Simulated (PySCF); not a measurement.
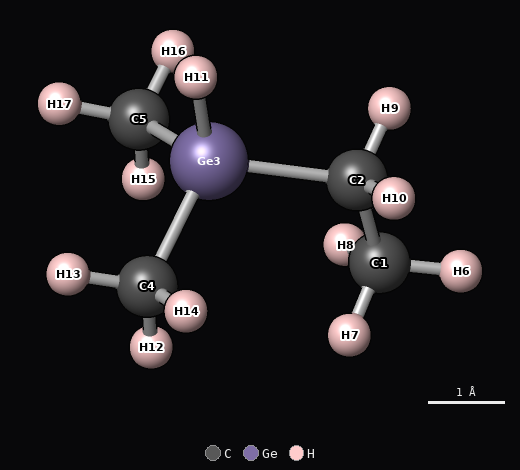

Figure 1. The input geometry (ball-and-stick view, seen at a tilt; atoms are numbered from 1 in the order of the input). Sticks mark near contacts. Bond lengths as drawn: C–C 1.52 Å, C–Ge 1.98 to 1.99 Å, C–H 1.09 Å and Ge–H 1.52 Å.

**NMR shielding calculation, with input and output: C$_{4}$H$_{12}$Ge**

- system: C$_{4}$H$_{12}$Ge
- method: GIAO OLYP/pcSseg-1 NMR shielding, non-relativistic, gas phase (PySCF 2.14.0)

The geometry comes from this level: GFN2-xTB. Figures and captions count atoms from 1; the log counts them from 0 in places.

**Input**
```
{"job": {"kind": "nmr", "xc": "OLYP", "basis": "pcSseg-1", "pop": false}, "charge": 0, "multiplicity": 1}
C      1.661870     1.237547    -0.003226
C      1.007440     0.592959     1.210449
Ge    -0.589075    -0.504196     0.736102
C     -0.089860    -1.995537    -0.465998
C     -1.991748     0.612755    -0.102963
H      2.529021     1.828894     0.288224
H      1.991459     0.477660    -0.709432
H      0.959703     1.894165    -0.513769
H      0.708415     1.366986     1.918468
H      1.732611    -0.039956     1.723724
H     -1.154403    -1.094867     2.017235
H      0.268762    -1.613279    -1.418008
H     -0.944510    -2.636325    -0.662283
H      0.695818    -2.604502    -0.027957
H     -1.642337     1.014564    -1.050373
H     -2.262980     1.446162     0.538850
H     -2.887183     0.029001    -0.295672
```

The first line tells a small driver script what to run in PySCF; the rest is the geometry in Å.

Machine: 1 CPU thread, shared host.

Run as:
```bash
OMP_NUM_THREADS=1 python <driver script> task.json out
```

**Output**
```
coarse grid: 57800 points
cycle   1  E = -2236.7576404553  dE = -6.769e-01  |g| = 1.097e+00  |ddm| = 3.573e+00
cycle   2  E = -2236.4984028773  dE =  2.592e-01  |g| = 1.500e+00  |ddm| = 1.932e+00
cycle   3  E = -2236.9272406676  dE = -4.288e-01  |g| = 1.440e-01  |ddm| = 1.356e+00
cycle   4  E = -2236.9323242570  dE = -5.084e-03  |g| = 5.169e-02  |ddm| = 1.937e-01
cycle   5  E = -2236.9329080313  dE = -5.838e-04  |g| = 1.532e-02  |ddm| = 6.100e-02
cycle   6  E = -2236.9329706497  dE = -6.262e-05  |g| = 3.221e-03  |ddm| = 1.919e-02
cycle   7  E = -2236.9329733237  dE = -2.674e-06  |g| = 1.184e-03  |ddm| = 4.532e-03
final grid: 122336 points
cycle   8  E = -2236.9329214966  dE = -5.344e-08  |g| = 1.755e-03  |ddm| = 5.554e-03
cycle   9  E = -2236.9329205106  dE =  9.860e-07  |g| = 2.811e-03  |ddm| = 4.089e-03
cycle  10  E = -2236.9329221246  dE = -1.614e-06  |g| = 1.858e-04  |ddm| = 2.478e-03
cycle  11  E = -2236.9329221338  dE = -9.190e-09  |g| = 3.983e-05  |ddm| = 2.234e-04
cycle  12  E = -2236.9329221342  dE = -3.793e-10  |g| = 4.275e-06  |ddm| = 4.455e-05
```

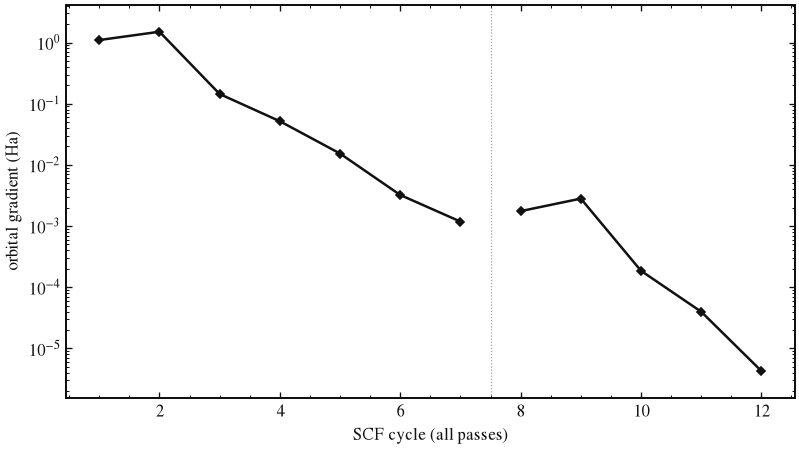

Figure 2. Convergence of the self-consistent field: orbital gradient against the SCF cycle. The dotted line marks the change from a coarse to the final integration grid. The first 7 cycles use a coarse grid, the final grid takes over at cycle 8, and the field converges after 12 cycles in all.

```
converged SCF energy = -2236.9329221342

GIAO shielding tensors (ppm)
atom      isotropic    diamagn.    paramagn.     s11        s22        s33       span
  0 C      171.370     247.058     -75.688    163.863    166.439    183.809     19.946
  1 C      167.868     249.659     -81.791    164.131    166.087    173.387      9.256
  2 Ge    1331.877    2757.223   -1425.346   1244.089   1374.027   1377.514    133.424
  3 C      187.409     250.062     -62.653    179.077    187.402    195.749     16.672
  4 C      187.434     250.049     -62.616    179.113    187.422    195.767     16.654
  5 H       30.292      28.564       1.727     25.235     27.464     38.176     12.941
  6 H       30.710      31.958      -1.248     25.594     30.518     36.018     10.423
  7 H       30.709      31.922      -1.213     25.593     30.515     36.019     10.425
  8 H       30.742      31.349      -0.607     25.989     29.004     37.233     11.243
  9 H       30.742      31.385      -0.643     25.990     29.003     37.233     11.243
 10 H       27.437      30.310      -2.873     21.655     21.804     38.851     17.196
 11 H       31.415      32.283      -0.868     26.637     29.570     38.037     11.400
 12 H       31.534      29.941       1.593     26.467     28.655     39.481     13.014
 13 H       31.644      30.570       1.075     26.586     28.549     39.798     13.213
 14 H       31.412      32.259      -0.847     26.626     29.573     38.038     11.412
 15 H       31.643      30.498       1.144     26.585     28.539     39.804     13.219
 16 H       31.533      29.918       1.614     26.463     28.658     39.476     13.013
```

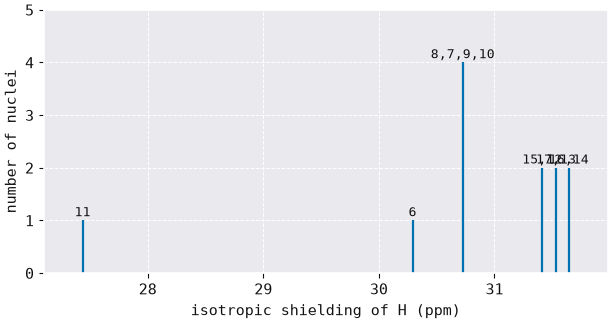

Figure 3. Isotropic shieldings of the hydrogen nuclei in this fixed geometry, labelled by atom number; shielding grows to the right, so chemical shift grows to the left. The least shielded is H11 (27.4 ppm), the most shielded H14 (31.6 ppm).

**Key numbers**

| quantity | value |
| --- | --- |
| outcome | converged |
| total energy | −2236.932922 hartree |
| HOMO | −6.50 eV |
| LUMO | 0.37 eV |
| dipole moment | 0.48 D |
| isotropic shielding, C | 167.9 to 187.4 ppm |
| isotropic shielding, Ge | 1331.9 ppm |
| isotropic shielding, H | 27.4 to 31.6 ppm |
| wall time | 28 s |
| peak memory | 0.74 GiB |

**Remarks**

Settings chosen away from the usual ones: OLYP/pcSseg-1. Spin–orbit coupling is left out, which matters for the heavy atoms.

Hardware used: one thread of Intel Xeon Platinum 8488C. The machine was shared with other jobs.
